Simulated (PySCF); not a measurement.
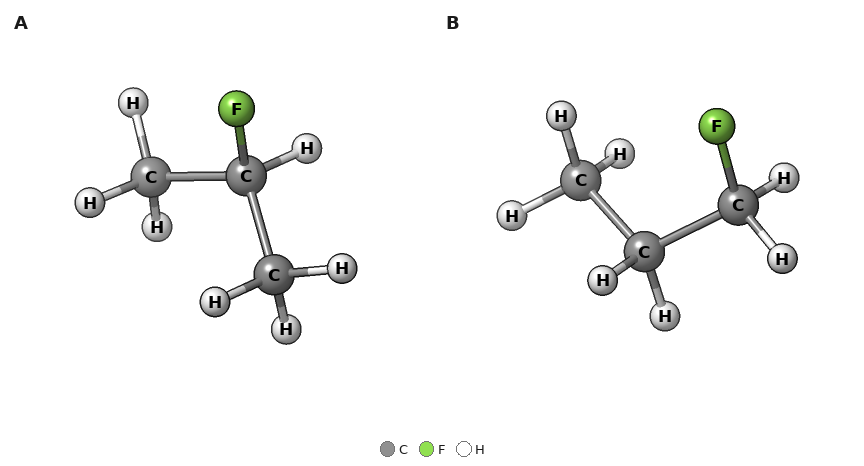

2 stationary structures of one formula. Geometries: PBE0-D3(BJ)/def2-SVP. Electronic energies: PBE0/pcSseg-1 (PySCF 2.14.0), without zero-point energy. No frequency run is at hand to confirm each as a minimum. Each is one conformer, not always the lowest.

How are they related?

Answer. They are constitutional isomers of C3H7F: A `CC(C)F`, B `CCCF`.

Which structure is the most stable?

Answer. A is lowest; B lies 17.6 kJ/mol above it.

Of two timed runs behind this (PBE0/pcSseg-1 NMR shielding; inputs of 11 atoms), the shorter took 7.2 s of wall time and the longer 8.2 s, on one thread (processor not recorded).
